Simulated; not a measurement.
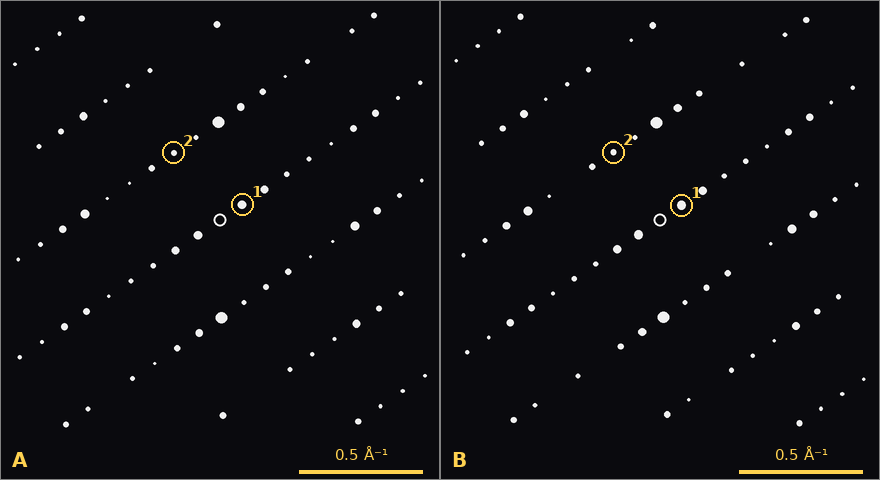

Kinematic electron diffraction patterns (200 kV, B = 0.5 Å², same scale) along [110] of the run's own cell, for the start and the end of one relaxation of Si2S3 with the program, DFT PBE, scalar-relativistic, plane waves, PAW. k mesh 12×12×4. The start is a generated model structure, and the relaxation ends in the nearest stationary point of its symmetry, not necessarily the ground state. Spot 1 is 0 0 -1 and spot 2 is -1 1 0 in both.

Start structure:

```
Si S
1.0
     3.46634    0.00000    0.00000
    -1.73317    3.00194    0.00000
     0.00000    0.00000    9.06624
Si S
2 3
Direct
  0.33333 0.66667 0.16289
  0.66667 0.33333 0.83711
  0.00000 0.00000 0.00000
  0.33333 0.66667 0.70284
  0.66667 0.33333 0.29716
```

> Which pattern belongs to the start structure, and which to the relaxed one?

A is the start: its cell gives d(1) = 9.066 Å, d(2) = 3.002 Å and an angle of 90.0°. B is the relaxed structure, with d(1) = 9.411 Å (+3.8 %), d(2) = 2.975 Å (-0.9 %) and 90.0°.

> Summarise the relaxation behind the change.

The volume changed by +1.9 % to 19.23 Å³ an atom; with the mean shift removed, the atoms moved by up to 0.04 Å relative to the cell; the space group stayed P-3m1 (No. 164); the free energy fell by 3.2 meV an atom. Relaxed cell: a = 3.435 Å, b = 3.435 Å, c = 9.411 Å, α = 90.00°, β = 90.00°, γ = 120.00°.

The PBE cell relaxation behind this (5 atoms in its input) needed 66 s (wall time) on one thread of Intel Xeon Platinum 8175M (Skylake/Cascade Lake), with a peak memory of 0.48 GiB. Launch command: `dft run input.yaml --threads 1 --pin off --max-ram 2560MiB --backend cpu --events-out ev --progress --plain --runs-dir out`. The host was shared, so the time is rough. The program was a development build.
